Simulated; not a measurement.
## Run report: C$_{2}$H$_{2}$BrNO, geometry relaxation

- system: C$_{2}$H$_{2}$BrNO
- method: RKS r2SCAN0-D4/def2-SVP

Figures and captions count atoms from 1; the log counts them from 0 in places.

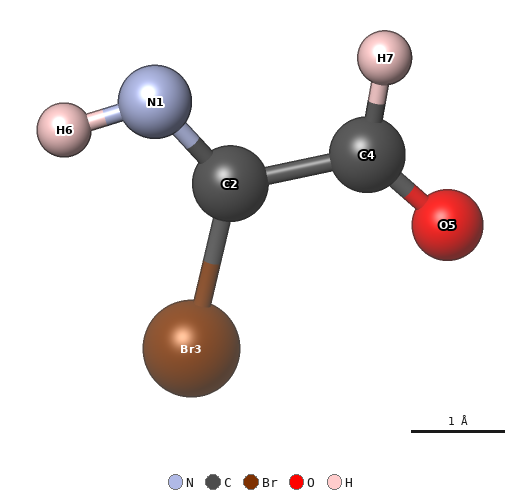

*The structure as given in the input (ball-and-stick view, seen at a tilt; atoms are numbered from 1 in the order of the input).*

Bond lengths as drawn: Br–C 1.94 Å, C–C 1.52 Å, C–H 1.13 Å, C–N 1.27 Å, C–O 1.21 Å and H–N 1.03 Å.

## Input
```yaml
crystal:
  periodic: [false, false, false]
  atoms:
    - { symbol: "N", position_ang: [-0.892326, 0.999448, 0.494027] }
    - { symbol: C, position_ang: [-0.071467, 0.044442, 0.357434] }
    - { symbol: Br, position_ang: [0.708845, -1.027896, 1.76699] }
    - { symbol: C, position_ang: [0.389361, -0.346863, -1.03617] }
    - { symbol: O, position_ang: [1.166784, -1.236381, -1.288524] }
    - { symbol: H, position_ang: [-1.146969, 1.190876, 1.476413] }
    - { symbol: H, position_ang: [-0.093028, 0.308574, -1.815871] }
basis:
  gaussian: { orbitals: def2-SVP }
hamiltonian:
  xc: { name: r2SCAN0 }
  dispersion: d4
output:
  forces: true
relax:
  f_tol: 0.003
  max_steps: 120
```

Launch command:
```bash
dft run input.yaml --threads 1 --pin off --max-ram 2560MiB --backend cpu --events-out ev --progress --plain --runs-dir out
```

## Log
```
The last accepted step is kept in [file] (removed where the run ends without a failure and the disk answers)
Engine: dft, aarch64-unknown-linux-gnu
Functional definition: r2SCAN0
  parameter a = 0.25
  parameter k0 = 0.174
  parameter k1 = 0.065
  parameter a1 = 4.9479
  exchange = (1 - a)*r2scan_x(k0 = k0, k1 = k1, a1 = a1) + a*exact_x
  correlation = r2scan_c
1075 factors; integrals over basis functions are off by at most 2.7e-4 eV
mean field evaluation 1: about -75666.9200 eV, gradient 4.8e1 eV
mean field evaluation 2: about -75656.9989 eV, gradient 8.3e1 eV
mean field evaluation 4: about -75671.6777 eV, gradient 4.5e0 eV
mean field evaluation 8: about -75671.7688 eV, gradient 4.7e-1 eV
mean field evaluation 16: about -75671.7693 eV, gradient 2.8e-5 eV
mean field -75671.76931138 eV, -2780.8862300257 hartree, gradient 3.0e-5 eV, S^2 0.000000; 0 other end points of the search recorded, 0 dependent functions left out
the calculation of the forces begins
reference -75671.76931674 eV, -2780.8862302228 hartree; 32, 32 occupied and 66, 66 virtual orbitals, 1075 factors
relax step   1: F+E_penalty+E_count = -75671.81508239 eV  Δ(F+E_penalty+E_count) = +0.000e0 eV  max|allowed force component| = 1.326e0 eV/Å  Δτ_max = 0.0000 Å  (29 SCF iters, accepted)
these checks for a lower state are left out or cut short: starts, cluster_reference, orbital_swaps, neighbouring_geometries, increment
1075 factors; integrals over basis functions are off by at most 2.6e-4 eV
mean field -75671.81924473 eV, -2780.8880650425 hartree, gradient 1.2e-5 eV, S^2 0.000000; 0 other end points of the search recorded, 0 dependent functions left out
the calculation of the forces begins
reference -75671.81925007 eV, -2780.8880652388 hartree; 32, 32 occupied and 66, 66 virtual orbitals, 1075 factors
relax step   2: F+E_penalty+E_count = -75671.86517431 eV  Δ(F+E_penalty+E_count) = -5.009e-2 eV  max|allowed force component| = 1.827e-1 eV/Å  Δτ_max = 0.0292 Å  (34 SCF iters, accepted)
these checks for a lower state are left out or cut short: starts, cluster_reference, orbital_swaps, neighbouring_geometries, increment
1075 factors; integrals over basis functions are off by at most 2.6e-4 eV
mean field evaluation 32: about -75671.8204 eV, gradient 1.1e-5 eV
mean field -75671.82040905 eV, -2780.8881078304 hartree, gradient 1.1e-5 eV, S^2 0.000000; 0 other end points of the search recorded, 0 dependent functions left out
the calculation of the forces begins
reference -75671.82041438 eV, -2780.8881080265 hartree; 32, 32 occupied and 66, 66 virtual orbitals, 1075 factors
relax step   3: F+E_penalty+E_count = -75671.86637820 eV  Δ(F+E_penalty+E_count) = -1.204e-3 eV  max|allowed force component| = 5.853e-2 eV/Å  Δτ_max = 0.0094 Å  (34 SCF iters, accepted)
these checks for a lower state are left out or cut short: starts, cluster_reference, orbital_swaps, neighbouring_geometries, increment
1075 factors; integrals over basis functions are off by at most 2.6e-4 eV
mean field -75671.82061827 eV, -2780.8881155190 hartree, gradient 1.1e-5 eV, S^2 0.000000; 0 other end points of the search recorded, 0 dependent functions left out
the calculation of the forces begins
reference -75671.82062360 eV, -2780.8881157151 hartree; 32, 32 occupied and 66, 66 virtual orbitals, 1075 factors
relax step   4: F+E_penalty+E_count = -75671.86659293 eV  Δ(F+E_penalty+E_count) = -2.147e-4 eV  max|allowed force component| = 3.784e-2 eV/Å  Δτ_max = 0.0078 Å  (35 SCF iters, accepted)
these checks for a lower state are left out or cut short: starts, cluster_reference, orbital_swaps, neighbouring_geometries, increment
1075 factors; integrals over basis functions are off by at most 2.6e-4 eV
mean field -75671.82075137 eV, -2780.8881204104 hartree, gradient 1.8e-5 eV, S^2 0.000000; 0 other end points of the search recorded, 0 dependent functions left out
the calculation of the forces begins
reference -75671.82075671 eV, -2780.8881206066 hartree; 32, 32 occupied and 66, 66 virtual orbitals, 1075 factors
relax step   5: F+E_penalty+E_count = -75671.86671956 eV  Δ(F+E_penalty+E_count) = -1.266e-4 eV  max|allowed force component| = 2.529e-2 eV/Å  Δτ_max = 0.0050 Å  (26 SCF iters, accepted)
these checks for a lower state are left out or cut short: starts, cluster_reference, orbital_swaps, neighbouring_geometries, increment
1075 factors; integrals over basis functions are off by at most 2.6e-4 eV
mean field -75671.82076478 eV, -2780.8881209032 hartree, gradient 7.5e-5 eV, S^2 0.000000; 0 other end points of the search recorded, 0 dependent functions left out
the calculation of the forces begins
reference -75671.82077011 eV, -2780.8881210993 hartree; 32, 32 occupied and 66, 66 virtual orbitals, 1075 factors
relax step   6: F+E_penalty+E_count = -75671.86673258 eV  Δ(F+E_penalty+E_count) = -1.302e-5 eV  max|allowed force component| = 1.058e-2 eV/Å  Δτ_max = 0.0014 Å  (22 SCF iters, accepted)
these checks for a lower state are left out or cut short: starts, cluster_reference, orbital_swaps, neighbouring_geometries, increment
1075 factors; integrals over basis functions are off by at most 2.6e-4 eV
mean field -75671.82076989 eV, -2780.8881210910 hartree, gradient 5.5e-5 eV, S^2 0.000000; 0 other end points of the search recorded, 0 dependent functions left out
the calculation of the forces begins
reference -75671.82077522 eV, -2780.8881212871 hartree; 32, 32 occupied and 66, 66 virtual orbitals, 1075 factors
relax step   7: F+E_penalty+E_count = -75671.86673833 eV  Δ(F+E_penalty+E_count) = -5.748e-6 eV  max|allowed force component| = 1.527e-3 eV/Å  Δτ_max = 0.0010 Å  (22 SCF iters, accepted)
1075 factors; integrals over basis functions are off by at most 2.6e-4 eV
mean field evaluation 64: about -75671.8208 eV, gradient 5.5e-2 eV
```

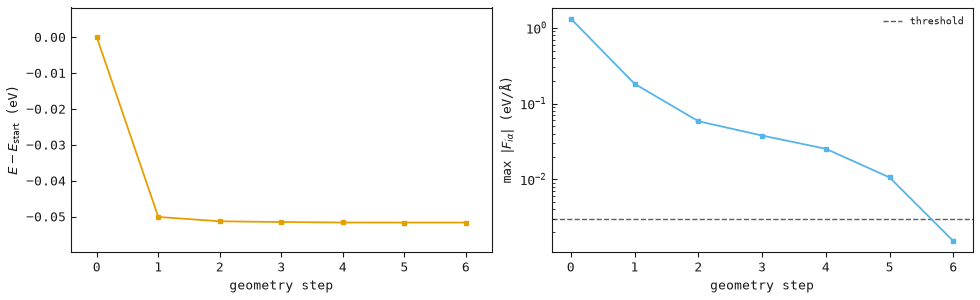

*Progress of the relaxation, step by step (the first geometry is step 0 here and step 1 in the log).*

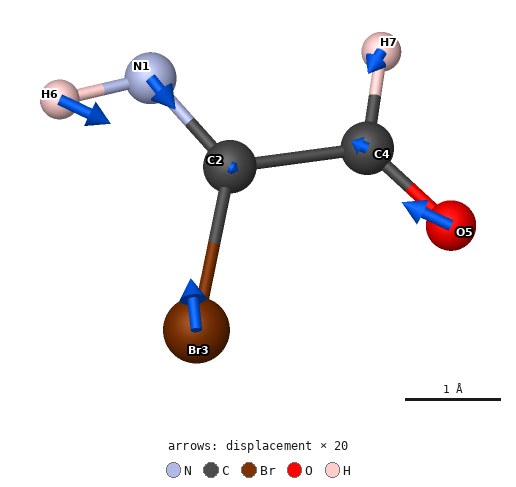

*The starting structure with the displacements as blue arrows, magnified 20 times (ball-and-stick view, seen at a tilt). The two geometries are laid on each other by the best rigid fit.*

Over 6 geometry steps the energy falls by 0.052 eV. The largest force component goes from 1.3 to 0.0015 eV/Å. The largest moves after the best rigid fit, 0.030 Å, are those of Br3 and H6. By element the largest moves are H 0.030 Å, Br 0.030 Å, O 0.029 Å, N 0.022 Å, C 0.009 Å. Among the contacts that change: C2–Br3 1.935 → 1.906 Å, C4–O5 1.208 → 1.190 Å, N1–C2 1.267 → 1.250 Å, C4–H7 1.127 → 1.111 Å. (Atoms are counted from 1 in the order of the input.)

```
mean field -75671.82076989 eV, -2780.8881210910 hartree, gradient 5.5e-5 eV, S^2 0.000000; 1 other end points of the search recorded, 0 dependent functions left out
the calculation of the forces begins
reference -75671.82077522 eV, -2780.8881212871 hartree; 32, 32 occupied and 66, 66 virtual orbitals, 1075 factors
Total energy: -75671.86674367 eV, -2780.8898105963 hartree
Atom 0 at    -0.878801     0.982740     0.492783 Å, force     0.001367    -0.001527    -0.001074 eV/Å
Atom 1 at    -0.068113     0.041522     0.355114 Å, force    -0.001045     0.001373    -0.000723 eV/Å
Atom 2 at     0.692624    -1.008054     1.751818 Å, force    -0.000448     0.000547    -0.000164 eV/Å
Atom 3 at     0.384314    -0.341005    -1.030762 Å, force     0.000285    -0.000415     0.000684 eV/Å
Atom 4 at     1.150443    -1.218115    -1.273423 Å, force     0.000354    -0.000387    -0.000558 eV/Å
Atom 5 at    -1.129101     1.172388     1.461306 Å, force    -0.000281     0.000155     0.001499 eV/Å
Atom 6 at    -0.090166     0.302724    -1.802536 Å, force    -0.000232     0.000254     0.000336 eV/Å
Dipole moment:    -0.259190     0.284807     0.191525 e Å
```

## Trajectory as extended XYZ (Å, eV, eV/Å), 7 frames, from step=1 to step=7
```
7
Properties=species:S:1:pos:R:3:forces:R:3 step=1 energy=-75671.81508
N    -0.8923    0.9994    0.4940    0.7629  -0.9586   0.3796
C    -0.0715    0.0444    0.3574   -0.4446   0.5206   0.1555
Br    0.7088   -1.0279    1.7670   -0.2634   0.3460  -0.3739
C     0.3894   -0.3469   -1.0362    0.6812  -0.7524  -0.4062
O     1.1668   -1.2364   -1.2885   -1.1694   1.3255   0.4715
H    -1.1470    1.1909    1.4764    0.1886  -0.1530  -0.5591
H    -0.0930    0.3086   -1.8159    0.2447  -0.3281   0.3327
7
Properties=species:S:1:pos:R:3:forces:R:3 step=2 energy=-75671.86517
N    -0.8820    0.9838    0.4915    0.0584  -0.0513   0.1827
C    -0.0689    0.0432    0.3542   -0.0097  -0.0125   0.0309
Br    0.6927   -1.0104    1.7594   -0.0543   0.0880  -0.1236
C     0.3850   -0.3408   -1.0329    0.0198  -0.0326  -0.0429
O     1.1520   -1.2187   -1.2749   -0.0756   0.0902   0.0338
H    -1.1271    1.1722    1.4659    0.0190  -0.0257  -0.1696
H    -0.0905    0.3029   -1.8089    0.0425  -0.0560   0.0888
7
Properties=species:S:1:pos:R:3:forces:R:3 step=3 energy=-75671.86638
N    -0.8762    0.9869    0.4932   -0.0566  -0.0303   0.0123
C    -0.0700    0.0426    0.3540    0.0585  -0.0186   0.0070
Br    0.6941   -1.0055    1.7514   -0.0189  -0.0040  -0.0062
C     0.3835   -0.3420   -1.0310   -0.0125   0.0526  -0.0031
O     1.1485   -1.2199   -1.2724    0.0152  -0.0299  -0.0036
H    -1.1311    1.1667    1.4627    0.0186   0.0350  -0.0079
H    -0.0876    0.3033   -1.8037   -0.0042  -0.0049   0.0014
7
Properties=species:S:1:pos:R:3:forces:R:3 step=4 energy=-75671.86659
N    -0.8813    0.9818    0.4928    0.0155   0.0327  -0.0121
C    -0.0688    0.0428    0.3543    0.0109  -0.0339  -0.0029
Br    0.6907   -1.0076    1.7502    0.0126  -0.0033   0.0162
C     0.3850   -0.3406   -1.0306   -0.0378   0.0164   0.0018
O     1.1512   -1.2174   -1.2722    0.0291  -0.0246  -0.0060
H    -1.1253    1.1720    1.4625   -0.0276   0.0008   0.0152
H    -0.0902    0.3013   -1.8028   -0.0026   0.0118  -0.0122
7
Properties=species:S:1:pos:R:3:forces:R:3 step=5 energy=-75671.86672
N    -0.8786    0.9824    0.4933   -0.0211   0.0253   0.0020
C    -0.0682    0.0416    0.3550    0.0149  -0.0189   0.0094
Br    0.6929   -1.0085    1.7515    0.0001   0.0000   0.0006
C     0.3844   -0.3411   -1.0308    0.0035  -0.0038  -0.0041
O     1.1506   -1.2182   -1.2736   -0.0035   0.0037   0.0043
H    -1.1300    1.1735    1.4616    0.0088  -0.0096  -0.0108
H    -0.0899    0.3024   -1.8027   -0.0027   0.0034  -0.0014
7
Properties=species:S:1:pos:R:3:forces:R:3 step=6 energy=-75671.86673
N    -0.8785    0.9824    0.4924   -0.0093   0.0106   0.0069
C    -0.0679    0.0412    0.3554    0.0064  -0.0075  -0.0017
Br    0.6927   -1.0082    1.7522   -0.0003   0.0004   0.0000
C     0.3844   -0.3411   -1.0305   -0.0001   0.0007  -0.0055
O     1.1505   -1.2180   -1.2742   -0.0003  -0.0002   0.0036
H    -1.1295    1.1730    1.4607    0.0026  -0.0029  -0.0031
H    -0.0906    0.3031   -1.8016    0.0009  -0.0011  -0.0003
7
Properties=species:S:1:pos:R:3:forces:R:3 step=7 energy=-75671.86674
N    -0.8788    0.9827    0.4928    0.0014  -0.0015  -0.0011
C    -0.0681    0.0415    0.3551   -0.0010   0.0014  -0.0007
Br    0.6926   -1.0081    1.7518   -0.0004   0.0005  -0.0002
C     0.3843   -0.3410   -1.0308    0.0003  -0.0004   0.0007
O     1.1504   -1.2181   -1.2734    0.0004  -0.0004  -0.0006
H    -1.1291    1.1724    1.4613   -0.0003   0.0002   0.0015
H    -0.0902    0.3027   -1.8025   -0.0002   0.0003   0.0003
```

## Key numbers

| quantity | value |
| --- | --- |
| outcome | converged |
| total energy | −75671.8667 eV |
| mean-field energy | −75671.8208 eV |
| largest force (length of the vector) at the end | 0.002 eV/Å |
| hardware | 1 thread of Arm Neoverse V1, 24 GiB of memory available, shared host |
| wall time | 60 s |
| peak memory | 0.24 GiB |
